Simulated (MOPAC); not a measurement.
**Ge2SiH8 (Si(GeH3)2H2): a chain of runs**

We compute a structure relaxation (singlet Ge2SiH8, PM7), then the energy (triplet Ge, PM7), then the energy (doublet H, PM7), then a single-point energy (triplet Si, PM7) of Ge2H8Si and its partners. 

The results are computed with MOPAC 23.2.5.

10 further runs of the same task are left out: 4 that didn't finish, 6 set aside as unsound or not needed.

## Step 1: Starting point

Ge2SiH8 has 11 atoms, charge 0, and is taken as a singlet. As SMILES, `[H][Si]([H])([GeH3])[GeH3]`. Geometry: a GFN2-xTB relaxation, a rough one for these elements and not checked as a minimum. The run starts from this shape.

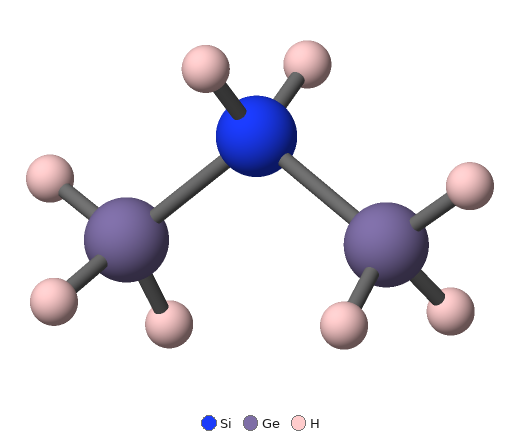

The structure, seen from a chosen angle (silicon blue, germanium purple, hydrogen pink).

## Step 2: A geometry optimisation at PM7 (run 1)

File job.mop:

```
PM7 DISP CYCLES=200 GNORM=0.1 CHARGE=0 AUX(PRECISION=6) T=10M THREADS=1

[H][Si]([H])([GeH3])[GeH3]
Si -0.817690 1 0.002190 1 -0.581140 1
Ge -0.850550 1 -0.015110 1 1.757380 1
H 0.016910 1 -1.057080 1 2.399960 1
H -2.196160 1 -0.257760 1 2.374240 1
H -0.395370 1 1.256010 1 2.411970 1
Ge 1.377050 1 0.014260 1 -1.384960 1
H 2.185390 1 -1.201860 1 -1.042530 1
H 2.229440 1 1.143880 1 -0.888260 1
H 1.507070 1 0.107960 1 -2.876410 1
H -1.532030 1 1.183240 1 -1.076030 1
H -1.524080 1 -1.175710 1 -1.094210 1
```

On the command line:

```bash
mopac job.mop
```

job.out:

```text
MOPAC v23.2.5
PM7 CALCULATION RESULTS

 *  PM7        - The PM7 Hamiltonian to be used
 *
 *
 *
 *                 CHARGE ON SYSTEM = 0
 *
 *
 *
 *  THREADS=1  - MULTI-THREADING NOT USED
 *  CYCLES=    - DO A MAXIMUM OF 200 STEPS
 *  GNORM      - EXIT WHEN GRADIENT NORM DROPS BELOW 0.100
 *  AUX        - OUTPUT AUXILIARY INFORMATION
 *  DISP       - PRINT DISPERSION AND HYDROGEN BOND ENERGIES
PM7 DISP CYCLES=200 GNORM=0.1 CHARGE=0 AUX(PRECISION=6) T=10M THREADS=1

 [H][Si]([H])([GeH3])[GeH3]
   ATOM   CHEMICAL          X               Y               Z
  NUMBER   SYMBOL      (ANGSTROMS)     (ANGSTROMS)     (ANGSTROMS)

     1      Si         -0.81769000  *   0.00219000  *  -0.58114000  *
     2      Ge         -0.85055000  *  -0.01511000  *   1.75738000  *
     3       H          0.01691000  *  -1.05708000  *   2.39996000  *
     4       H         -2.19616000  *  -0.25776000  *   2.37424000  *
     5       H         -0.39537000  *   1.25601000  *   2.41197000  *
     6      Ge          1.37705000  *   0.01426000  *  -1.38496000  *
     7       H          2.18539000  *  -1.20186000  *  -1.04253000  *
     8       H          2.22944000  *   1.14388000  *  -0.88826000  *
     9       H          1.50707000  *   0.10796000  *  -2.87641000  *
    10       H         -1.53203000  *   1.18324000  *  -1.07603000  *
    11       H         -1.52408000  *  -1.17571000  *  -1.09421000  *

          CARTESIAN COORDINATES

    NO.       ATOM           X           Y           Z

     1        Si         -0.8177      0.0022     -0.5811
     2        Ge         -0.8506     -0.0151      1.7574
     3         H          0.0169     -1.0571      2.4000
     4         H         -2.1962     -0.2578      2.3742
     5         H         -0.3954      1.2560      2.4120
     6        Ge          1.3771      0.0143     -1.3850
     7         H          2.1854     -1.2019     -1.0425
     8         H          2.2294      1.1439     -0.8883
     9         H          1.5071      0.1080     -2.8764
    10         H         -1.5320      1.1832     -1.0760
    11         H         -1.5241     -1.1757     -1.0942

           Empirical Formula: H8 Si Ge2  =    11 atoms

      MOLECULAR POINT GROUP   :   C2

      RHF CALCULATION, NO. OF DOUBLY OCCUPIED LEVELS = 10

          Geometry optimization using EF

          DIAGONAL MATRIX USED AS START HESSIAN

 CYCLE:     1 TIME:   0.008 TIME LEFT: 10.00M  GRAD.:    35.658 HEAT:  26.62090
 CYCLE:     2 TIME:   0.008 TIME LEFT: 10.00M  GRAD.:    31.421 HEAT:  25.16173
 CYCLE:     3 TIME:   0.000 TIME LEFT: 10.00M  GRAD.:    31.157 HEAT:  24.32244
 CYCLE:     4 TIME:   0.008 TIME LEFT: 10.00M  GRAD.:    28.193 HEAT:  23.70954
 CYCLE:     5 TIME:   0.000 TIME LEFT: 10.00M  GRAD.:    11.761 HEAT:  23.04289
 CYCLE:     6 TIME:   0.008 TIME LEFT: 10.00M  GRAD.:     8.852 HEAT:  22.84017
 CYCLE:     7 TIME:   0.008 TIME LEFT: 10.00M  GRAD.:     8.406 HEAT:  22.64566
 CYCLE:     8 TIME:   0.000 TIME LEFT: 10.00M  GRAD.:     7.660 HEAT:  22.53191
 CYCLE:     9 TIME:   0.008 TIME LEFT: 10.00M  GRAD.:     5.660 HEAT:  22.39557
 CYCLE:    10 TIME:   0.008 TIME LEFT: 10.00M  GRAD.:     3.421 HEAT:  22.34800
 CYCLE:    11 TIME:   0.000 TIME LEFT: 10.00M  GRAD.:     3.805 HEAT:  22.30976
 CYCLE:    12 TIME:   0.008 TIME LEFT: 10.00M  GRAD.:     2.446 HEAT:  22.29849
 CYCLE:    13 TIME:   0.000 TIME LEFT: 10.00M  GRAD.:     1.824 HEAT:  22.28440
 CYCLE:    14 TIME:   0.008 TIME LEFT: 10.00M  GRAD.:     2.045 HEAT:  22.27301
 CYCLE:    15 TIME:   0.000 TIME LEFT: 10.00M  GRAD.:     2.231 HEAT:  22.25849
 CYCLE:    16 TIME:   0.008 TIME LEFT: 10.00M  GRAD.:     1.827 HEAT:  22.25258
 CYCLE:    17 TIME:   0.008 TIME LEFT: 10.00M  GRAD.:     2.043 HEAT:  22.23184
 CYCLE:    18 TIME:   0.000 TIME LEFT: 10.00M  GRAD.:     1.503 HEAT:  22.22592
 CYCLE:    19 TIME:   0.008 TIME LEFT: 10.00M  GRAD.:     1.806 HEAT:  22.21831
 CYCLE:    20 TIME:   0.000 TIME LEFT: 10.00M  GRAD.:     1.693 HEAT:  22.21414
 CYCLE:    21 TIME:   0.008 TIME LEFT: 10.00M  GRAD.:     2.134 HEAT:  22.18160
 CYCLE:    22 TIME:   0.000 TIME LEFT: 10.00M  GRAD.:     1.519 HEAT:  22.17504
 CYCLE:    23 TIME:   0.008 TIME LEFT: 10.00M  GRAD.:     1.346 HEAT:  22.16996
 CYCLE:    24 TIME:   0.000 TIME LEFT: 10.00M  GRAD.:     1.288 HEAT:  22.16398
 CYCLE:    25 TIME:   0.008 TIME LEFT: 10.00M  GRAD.:     1.178 HEAT:  22.15880
 CYCLE:    26 TIME:   0.008 TIME LEFT: 10.00M  GRAD.:     1.034 HEAT:  22.15363
 CYCLE:    27 TIME:   0.000 TIME LEFT: 10.00M  GRAD.:     0.902 HEAT:  22.15140
 CYCLE:    28 TIME:   0.008 TIME LEFT: 10.00M  GRAD.:     0.813 HEAT:  22.14788
 CYCLE:    29 TIME:   0.000 TIME LEFT: 10.00M  GRAD.:     0.586 HEAT:  22.14682
 CYCLE:    30 TIME:   0.008 TIME LEFT: 10.00M  GRAD.:     0.443 HEAT:  22.14622
 CYCLE:    31 TIME:   0.000 TIME LEFT: 10.00M  GRAD.:     0.429 HEAT:  22.14588
 CYCLE:    32 TIME:   0.008 TIME LEFT: 10.00M  GRAD.:     0.376 HEAT:  22.14498
 CYCLE:    33 TIME:   0.000 TIME LEFT: 10.00M  GRAD.:     0.285 HEAT:  22.14465
 CYCLE:    34 TIME:   0.008 TIME LEFT: 10.00M  GRAD.:     0.287 HEAT:  22.14438
 CYCLE:    35 TIME:   0.008 TIME LEFT: 10.00M  GRAD.:     0.219 HEAT:  22.14426
 CYCLE:    36 TIME:   0.000 TIME LEFT: 10.00M  GRAD.:     0.186 HEAT:  22.14414
 CYCLE:    37 TIME:   0.008 TIME LEFT: 10.00M  GRAD.:     0.290 HEAT:  22.14389
 CYCLE:    38 TIME:   0.000 TIME LEFT: 10.00M  GRAD.:     0.267 HEAT:  22.14371
 CYCLE:    39 TIME:   0.008 TIME LEFT: 10.00M  GRAD.:     0.363 HEAT:  22.14332
 CYCLE:    40 TIME:   0.000 TIME LEFT: 10.00M  GRAD.:     0.362 HEAT:  22.14308
 CYCLE:    41 TIME:   0.008 TIME LEFT: 10.00M  GRAD.:     0.655 HEAT:  22.13634
 CYCLE:    42 TIME:   0.008 TIME LEFT: 10.00M  GRAD.:     0.965 HEAT:  22.13283
 CYCLE:    43 TIME:   0.000 TIME LEFT: 10.00M  GRAD.:     0.853 HEAT:  22.12963
 CYCLE:    44 TIME:   0.008 TIME LEFT: 10.00M  GRAD.:     0.683 HEAT:  22.12824
 CYCLE:    45 TIME:   0.000 TIME LEFT: 10.00M  GRAD.:     0.651 HEAT:  22.12633
 CYCLE:    46 TIME:   0.008 TIME LEFT: 10.00M  GRAD.:     1.220 HEAT:  22.12785
 CYCLE:    47 TIME:   0.008 TIME LEFT: 10.00M  GRAD.:     0.413 HEAT:  22.12544
 CYCLE:    48 TIME:   0.000 TIME LEFT: 10.00M  GRAD.:     0.344 HEAT:  22.12522
 CYCLE:    49 TIME:   0.008 TIME LEFT: 10.00M  GRAD.:     0.281 HEAT:  22.12491
 CYCLE:    50 TIME:   0.000 TIME LEFT: 10.00M  GRAD.:     0.424 HEAT:  22.12448
 CYCLE:    51 TIME:   0.008 TIME LEFT: 10.00M  GRAD.:     0.347 HEAT:  22.12420
 CYCLE:    52 TIME:   0.000 TIME LEFT: 10.00M  GRAD.:     0.296 HEAT:  22.12364
 CYCLE:    53 TIME:   0.008 TIME LEFT: 10.00M  GRAD.:     0.264 HEAT:  22.12346
 CYCLE:    54 TIME:   0.008 TIME LEFT: 10.00M  GRAD.:     0.305 HEAT:  22.12301
 CYCLE:    55 TIME:   0.000 TIME LEFT: 10.00M  GRAD.:     0.170 HEAT:  22.12274
 CYCLE:    56 TIME:   0.008 TIME LEFT: 10.00M  GRAD.:     0.079 HEAT:  22.12262

     GRADIENT =  0.07920 IS LESS THAN CUTOFF =  0.10000

 -------------------------------------------------------------------------------
 PM7 DISP CYCLES=200 GNORM=0.1 CHARGE=0 AUX(PRECISION=6) T=10M THREADS=1

 [H][Si]([H])([GeH3])[GeH3]

     GEOMETRY OPTIMISED USING EIGENVECTOR FOLLOWING (EF).
     SCF FIELD WAS ACHIEVED

                              PM7 CALCULATION

          FINAL HEAT OF FORMATION =         22.12262 KCAL/MOL =      92.56103 KJ/MOL

          TOTAL ENERGY            =      -8862.08655 KCAL/MOL = ELECTRONIC ENERGY + CORE-CORE REPULSION
          ENERGY OF ATOMS         =       8884.42383 KCAL/MOL
                              SUM =         22.33727 KCAL/MOL
          DISPERSION ENERGY       =         -0.21466 KCAL/MOL
                              SUM =         22.12262 KCAL/MOL = FINAL HEAT OF FORMATION

          TOTAL ENERGY            =       -384.29644 EV
          ELECTRONIC ENERGY       =      -1149.29628 EV
          CORE-CORE REPULSION     =        764.99983 EV
          COSMO AREA              =        153.70 SQUARE ANGSTROMS
          COSMO VOLUME            =        155.14 CUBIC ANGSTROMS

          GRADIENT NORM           =          0.07920          =       0.02388 PER ATOM
          IONIZATION POTENTIAL    =         10.103748 EV
          HOMO LUMO ENERGIES (EV) =        -10.104 -1.411
          NO. OF FILLED LEVELS    =         10
          MOLECULAR WEIGHT        =        181.3287         POINT GROUP:  C2v

          MOLECULAR DIMENSIONS (Angstroms)

            Atom       Atom       Distance
            H     9    H     4     6.29345
            H    11    H     5     3.97972
            H     7    H    10     3.85413

          SCF CALCULATIONS        =         57

          WALL-CLOCK TIME         =      0.273 SECONDS
          COMPUTATION TIME        =      0.200 SECONDS

   ATOM   CHEMICAL          X               Y               Z
  NUMBER   SYMBOL      (ANGSTROMS)     (ANGSTROMS)     (ANGSTROMS)

     1      Si         -0.87347538  *  -0.02273805  *  -0.61985971  *
     2      Ge         -0.79023277  *  -0.02116313  *   1.73120448  *
     3       H         -0.02165787  *  -1.24537919  *   2.19699193  *
     4       H         -2.20127849  *  -0.05576290  *   2.29593996  *
     5       H         -0.08418089  *   1.24024697  *   2.19674670  *
     6      Ge          1.37184457  *   0.03540096  *  -1.31959491  *
     7       H          2.07624331  *  -1.21259696  *  -0.81697926  *
     8       H          2.03506702  *   1.27220979  *  -0.73930642  *
     9       H          1.43664494  *   0.08418401  *  -2.83761691  *
    10       H         -1.59259535  *   1.14497728  *  -1.10652815  *
    11       H         -1.53030208  *  -1.22565288  *  -1.10870874  *

                             CARTESIAN COORDINATES

   1   Si       -0.873475384    -0.022738050    -0.619859706
   2   Ge       -0.790232774    -0.021163132     1.731204481
   3    H       -0.021657869    -1.245379190     2.196991929
   4    H       -2.201278488    -0.055762898     2.295939958
   5    H       -0.084180890     1.240246973     2.196746704
   6   Ge        1.371844565     0.035400963    -1.319594906
   7    H        2.076243308    -1.212596965    -0.816979263
   8    H        2.035067017     1.272209792    -0.739306422
   9    H        1.436644943     0.084184015    -2.837616908
  10    H       -1.592595350     1.144977285    -1.106528152
  11    H       -1.530302079    -1.225652876    -1.108708744

           Empirical Formula: H8 Si Ge2  =    11 atoms

      MOLECULAR POINT GROUP   :   C2v

                  EIGENVALUES
 -19.46937 -17.90363 -16.22341 -13.42316 -12.58130 -12.04192 -11.98403 -11.91466
 -10.90990 -10.10375  -1.41094  -0.14170   1.13358   1.14492   1.15780   1.17834
   2.18890   4.07949   4.14017   7.10108  20.10586  20.13688  20.85812  20.92939
  20.94125

              NET ATOMIC CHARGES AND DIPOLE CONTRIBUTIONS

  ATOM NO.   TYPE          CHARGE      No. of ELECS.   s-Pop       p-Pop       d-Pop
    1         Si          -0.074052        4.0741     0.87136     3.08504     0.11765
    2         Ge          -0.302552        4.3026     0.98657     3.31599
    3          H           0.088434        0.9116     0.91157
    4          H           0.092871        0.9071     0.90713
    5          H           0.088377        0.9116     0.91162
    6         Ge          -0.302554        4.3026     0.98655     3.31600
    7          H           0.088473        0.9115     0.91153
    8          H           0.088336        0.9117     0.91166
    9          H           0.092854        0.9071     0.90715
   10          H           0.069903        0.9301     0.93010
   11          H           0.069909        0.9301     0.93009
 DIPOLE           X         Y         Z       TOTAL
 POINT-CHG.    -0.223    -0.005    -0.158     0.274
 HYBRID         0.435     0.011     0.308     0.533
 SUM            0.212     0.006     0.150     0.260

          ATOMIC ORBITAL ELECTRON POPULATIONS

     Atom    s        px        py        pz      x^2-y^2     xz        z^2       yz        xy
    1 Si   0.87136   1.01575   1.08911   0.98019   0.02202   0.01878   0.03524   0.01588   0.02572
    2 Ge   0.98657   1.11101   1.10911   1.09587
    3  H   0.91157
    4  H   0.90713
    5  H   0.91162
    6 Ge   0.98655   1.09573   1.10909   1.11118
    7  H   0.91153
    8  H   0.91166
    9  H   0.90715
   10  H   0.93010
   11  H   0.93009

 *                    *
 * JOB ENDED NORMALLY *
 *                    *

 TOTAL JOB TIME:             0.27 SECONDS

 == MOPAC DONE ==
```

Run time: 0.3 s. Hardware: 1 thread of Arm Neoverse N1, shared host.

Steps, from the record of the run:

```
step  energy from the first frame kept (eV)  largest force (eV/Å)
   0                                 0.0000                0.6048
   3                                -0.1262                0.7995
   6                                -0.1724                0.1956
   9                                -0.1853                0.0710
  12                                -0.1880                0.0379
  15                                -0.1894                0.0362
  18                                -0.1909                0.0368
  21                                -0.1928                0.0318
  24                                -0.1935                0.0234
  27                                -0.1940                0.0237
  30                                -0.1941                0.0084
  33                                -0.1941                0.0077
  36                                -0.1941                0.0072
  39                                -0.1942                0.0090
  42                                -0.1948                0.0190
  45                                -0.1948                0.0308
  48                                -0.1950                0.0065
  51                                -0.1950                0.0061
  54                                -0.1951                0.0040
  55                                -0.1951                0.0017
```

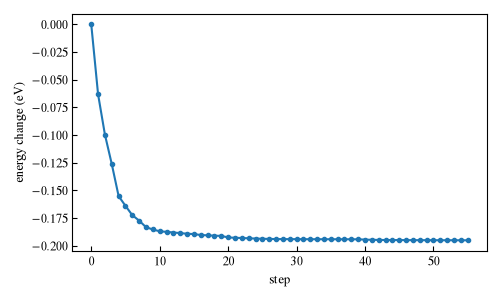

Energy along the run.

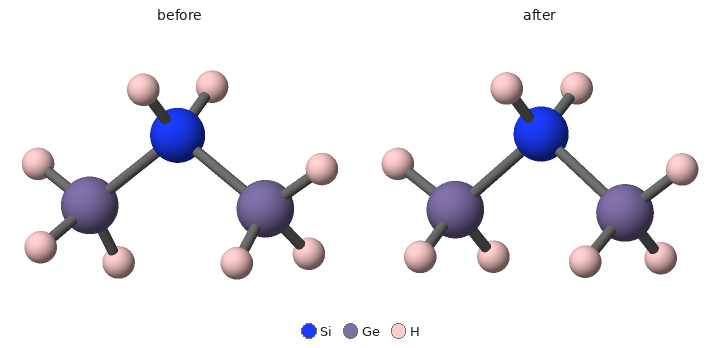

Before and after, at one scale.

After the run. Bond lengths: Si1–Ge2 2.353 Å, Si1–Ge6 2.353 Å, Ge2–H3 1.519 Å, Ge2–H4 1.520 Å, Ge2–H5 1.519 Å, Ge6–H7 1.519 Å, Ge6–H8 1.519 Å, Ge6–H9 1.520 Å, Si1–H10 1.455 Å, Si1–H11 1.455 Å. Some angles: Ge2–Si1–Ge6 105.3°, Si1–Ge2–H3 108.9°, Si1–Ge2–H4 109.8°, Si1–Ge2–H5 108.9°, Ge2–Si1–H10 110.6°, Ge2–Si1–H11 110.6°, Ge6–Si1–H10 110.6°, Ge6–Si1–H11 110.6°, Si1–Ge6–H7 108.9°, Si1–Ge6–H8 108.9°.

## Step 3: The Ge atom: a single-point energy at PM7 (run 2)

File ge.mop:

```
PM7 DISP TRIPLET 1SCF UHF AUX(PRECISION=6) T=10M THREADS=1
Si(GeH3)2H2

Ge     0.000000 +1     0.000000 +1     0.000000 +1
```

Run the same way, it converges to -3.10861 Eh (log not shown).

## Step 4: The H atom: the energy at PM7 (run 3)

File h.mop:

```
pm7 disp uhf 1scf doublet aux(precision=6) threads=1
H

H      0.000000 1     0.000000 1     0.000000 1
```

Run the same way, it converges to -0.40682 Eh (log not shown).

## Step 5: The Si atom: the energy at PM7 (run 4)

File calc.mop:

```
pm7 triplet 1scf uhf disp aux(precision=9) threads=1
Si

Si     0.000000 +1     0.000000 +1     0.000000 +1
```

Run the same way, it converges to -3.56440 Eh (log not shown).

## Step 6: Outcome

```
                           quantity           value
run 1, PM7: total energy at the end    -14.12263 Eh
          run 1, PM7: dipole moment          0.26 D
            run 1, PM7: HOMO energy       -10.10 eV
            run 1, PM7: LUMO energy        -1.41 eV
          run 1, PM7: HOMO–LUMO gap         8.69 eV
      run 1, PM7: dispersion energy    -0.90 kJ/mol
      run 1, PM7: heat of formation   22.1 kcal/mol
              Ge atom: total energy     -3.10861 Eh
             Ge atom: dipole moment          0.00 D
Ge atom: HOMO energy (over α and β)        -6.33 eV
Ge atom: LUMO energy (over α and β)        -0.81 eV
         Ge atom: heat of formation   89.5 kcal/mol
                      Ge atom: ⟨S²⟩           2.000
               H atom: total energy     -0.40682 Eh
 H atom: HOMO energy (over α and β)       -11.07 eV
          H atom: heat of formation   52.1 kcal/mol
                       H atom: ⟨S²⟩           0.750
              Si atom: total energy     -3.56440 Eh
             Si atom: dipole moment          0.00 D
Si atom: HOMO energy (over α and β)        -6.75 eV
Si atom: LUMO energy (over α and β)         1.74 eV
         Si atom: heat of formation  108.3 kcal/mol
                      Si atom: ⟨S²⟩           2.000
```

**Reading.** The optimisation (run 1, PM7) took 55 steps and changed the energy by -0.195 eV.
